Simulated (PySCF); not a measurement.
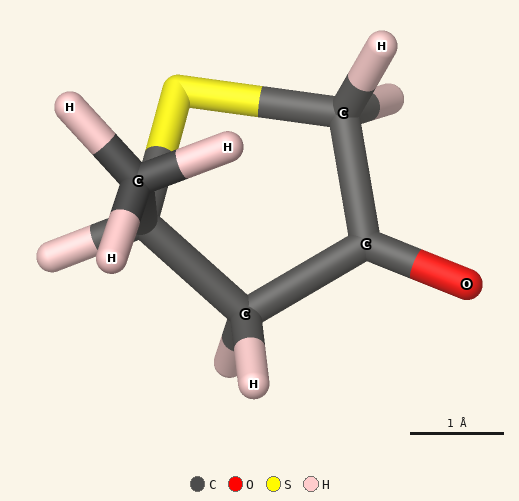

Fig. 1: The structure as given in the input (stick view, seen at a tilt). Bond lengths as drawn: C–C 1.51 to 1.52 Å, C–H 1.09 Å, C–O 1.20 Å and C–S 1.81 to 1.84 Å.

## C5H8OS: NMR shielding calculation

The run: NMR shielding calculation of C5H8OS. Method and program: GIAO PBE0/6-311+G(2d,p) NMR shielding, non-relativistic, gas phase (PySCF 2.14.0).

The geometry comes from this level: GFN2-xTB. It belongs to a series of runs on one base structure; here: PBE0/6-311+G(2d,p); grid level 1. Figures and captions count atoms from 1; the log counts them from 0 in places.

Log:
```
final grid: 57176 points
cycle   1  E = -668.2725370642  dE =  1.011e+00  |g| = 8.049e-01  |ddm| = 3.758e+00
cycle   2  E = -667.8610318822  dE =  4.115e-01  |g| = 1.667e+00  |ddm| = 2.617e+00
cycle   3  E = -668.3953142198  dE = -5.343e-01  |g| = 1.682e-01  |ddm| = 1.976e+00
cycle   4  E = -668.4012550522  dE = -5.941e-03  |g| = 6.776e-02  |ddm| = 2.489e-01
cycle   5  E = -668.4022789422  dE = -1.024e-03  |g| = 1.521e-02  |ddm| = 8.956e-02
cycle   6  E = -668.4023324482  dE = -5.351e-05  |g| = 5.831e-03  |ddm| = 3.362e-02
cycle   7  E = -668.4023394101  dE = -6.962e-06  |g| = 1.222e-03  |ddm| = 6.021e-03
cycle   8  E = -668.4023397040  dE = -2.938e-07  |g| = 4.474e-04  |ddm| = 2.495e-03
cycle   9  E = -668.4023397473  dE = -4.328e-08  |g| = 1.562e-04  |ddm| = 1.086e-03
cycle  10  E = -668.4023397532  dE = -5.956e-09  |g| = 2.871e-05  |ddm| = 2.443e-04
cycle  11  E = -668.4023397534  dE = -1.753e-10  |g| = 1.175e-05  |ddm| = 8.114e-05
converged SCF energy = -668.4023397534

GIAO shielding tensors (ppm)
atom      isotropic    diamagn.    paramagn.     s11        s22        s33       span
  0 C      163.868     246.574     -82.706    137.957    167.181    186.466     48.509
  1 C      145.059     237.124     -92.064    126.234    143.440    165.504     39.270
  2 C      137.334     241.621    -104.287    119.660    140.054    152.288     32.628
  3 C      -29.030     260.478    -289.509   -101.654    -44.037     58.600    160.254
  4 O     -302.160     393.808    -695.968   -866.288   -394.950    354.759   1221.047
  5 C      150.012     240.236     -90.223    131.808    144.359    173.870     42.061
  6 S      477.899    1055.250    -577.352    322.855    378.437    732.403    409.548
  7 H       30.769      30.657       0.112     25.946     28.068     38.292     12.347
  8 H       30.701      31.206      -0.505     26.894     29.957     35.251      8.357
  9 H       30.435      30.041       0.393     25.924     28.608     36.772     10.847
 10 H       28.496      28.026       0.470     24.119     26.890     34.479     10.361
 11 H       29.558      30.145      -0.586     25.983     28.546     34.147      8.164
 12 H       29.034      28.380       0.654     25.675     26.475     34.952      9.276
 13 H       28.353      29.071      -0.718     23.202     27.215     34.642     11.440
 14 H       28.591      27.743       0.848     23.715     27.312     34.747     11.032
```

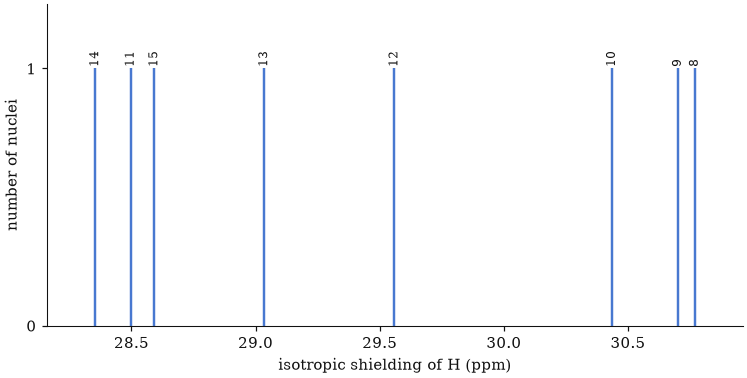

Fig. 2: Isotropic shieldings of the hydrogen nuclei in this fixed geometry, labelled by atom number; shielding grows to the right, so chemical shift grows to the left. The least shielded is H14 (28.4 ppm), the most shielded H8 (30.8 ppm).

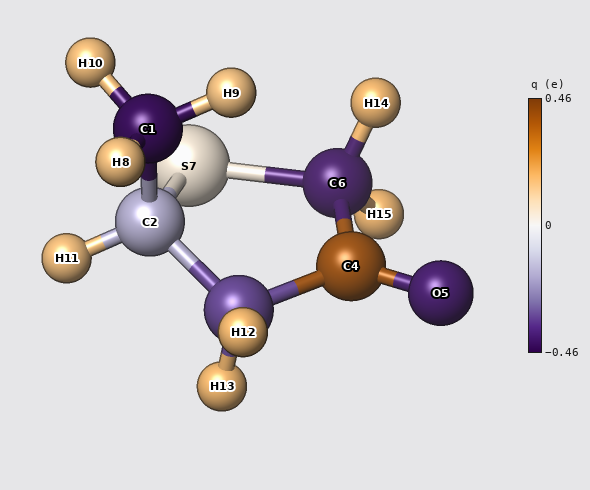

Fig. 3: IAO charges, as the colour of each atom (ball-and-stick view, seen at a tilt; atoms are numbered from 1 in the order of the input). By element: C −0.44 to +0.40, O −0.41, S +0.04 and H +0.14 to +0.19 e.

This output came from the following input.

Input file:
```
{"job": {"kind": "nmr", "xc": "PBE0", "basis": "6-311+G(2d,p)", "pop": true, "grid": 1}, "charge": 0, "multiplicity": 1}
C      1.751698    -0.078415     0.403277
C      0.650314    -0.737206    -0.410651
C     -0.209702     0.271678    -1.153171
C     -1.222635     0.844102    -0.187609
O     -1.731135     1.927223    -0.275087
C     -1.537956    -0.131786     0.927145
S     -0.533112    -1.620132     0.685920
H      2.474838     0.395668    -0.257762
H      1.337055     0.681883     1.062238
H      2.266970    -0.820398     1.008387
H      1.066917    -1.492930    -1.077393
H      0.378943     1.070402    -1.605293
H     -0.780127    -0.223302    -1.945043
H     -1.322408     0.322424     1.896561
H     -2.594074    -0.401221     0.906570
```

The first line tells a small driver script what to run in PySCF; the rest is the geometry in Å.

Launched with:
```bash
OMP_NUM_THREADS=1 python <driver script> task.json out
```

Results in brief:

| quantity | value |
| --- | --- |
| outcome | converged |
| total energy | −668.402340 hartree |
| HOMO | −6.66 eV |
| LUMO | −0.94 eV |
| dipole moment | 2.00 D |
| isotropic shielding, C | −29.0 to 163.9 ppm |
| isotropic shielding, O | −302.2 ppm |
| isotropic shielding, S | 477.9 ppm |
| isotropic shielding, H | 28.4 to 30.8 ppm |
| hardware | 1 CPU thread, shared host |
| wall time | 30 s |
| peak memory | 0.93 GiB |

Remarks:

Settings chosen away from the usual ones: PBE0/6-311+G(2d,p); grid level 1.

Hardware: one thread of Arm Neoverse V2. The machine was shared with other jobs.
